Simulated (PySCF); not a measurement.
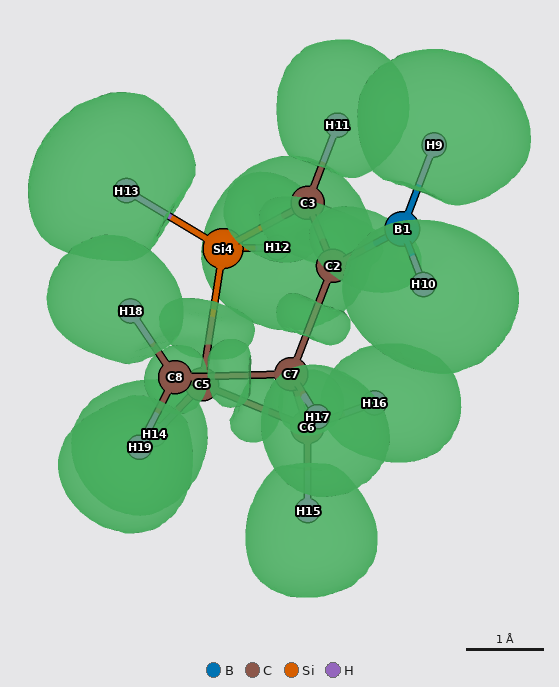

The picture shows: C₆H₁₁BSi. Isosurface of the ELF at 0.8 (green), seen at an oblique angle. Only the valence region is drawn (cores and ρ < 0.01 e/Å³ removed).

Geometry: GFN2-xTB.

These are results of PBE0/pcSseg-1, SCF density, gas phase, non-relativistic (PySCF 2.14.0), not measurements.

Input

```
{"job": {"kind": "nmr", "xc": "PBE0", "basis": "pcSseg-1"}, "charge": 0, "multiplicity": 1}
B      2.611455     0.489773    -0.781167
C      1.117513     0.387672    -0.397642
C      0.272555     1.429285    -0.565435
Si    -1.545620     1.292832    -0.092578
C     -1.505393    -0.499210     0.526424
C     -0.741114    -1.328882    -0.517049
C      0.560659    -0.890557     0.180236
C     -0.282031    -0.641125     1.445361
H      3.030564     1.486013    -1.228856
H      3.330399    -0.421226    -0.628117
H      0.667714     2.347619    -0.979293
H     -2.424945     1.445707    -1.257179
H     -1.901598     2.230220     0.978502
H     -2.443360    -0.915755     0.891782
H     -0.916415    -2.399808    -0.413573
H     -0.846884    -1.048371    -1.565290
H      1.340225    -1.648662     0.263596
H     -0.000510     0.219477     2.052580
H     -0.333018    -1.525752     2.080237
```

Launched as:

```sh
OMP_NUM_THREADS=1 python probes_run.py task.json out
```

Q: What do the ELF domains correspond to?

A: The surface consists of one region between bonded B–C atoms (shared pairs), six regions between bonded C–C atoms (shared pairs), two regions between bonded C–Si atoms (shared pairs) and eleven regions around hydrogen nuclei.

Values along some short contacts:
C–C (1.35 Å): the ELF peaks at about 0.95 between the atoms; a covalent bond. C–B (1.55 Å): the ELF peaks at about 1 between the atoms (a shared electron pair).

Time and hardware: the PBE0/pcSseg-1 NMR shielding run behind this (19 atoms in its input) took 70 s on one thread of Arm Neoverse N1, with a peak memory of 0.88 GiB. The host was shared, so the time is rough.
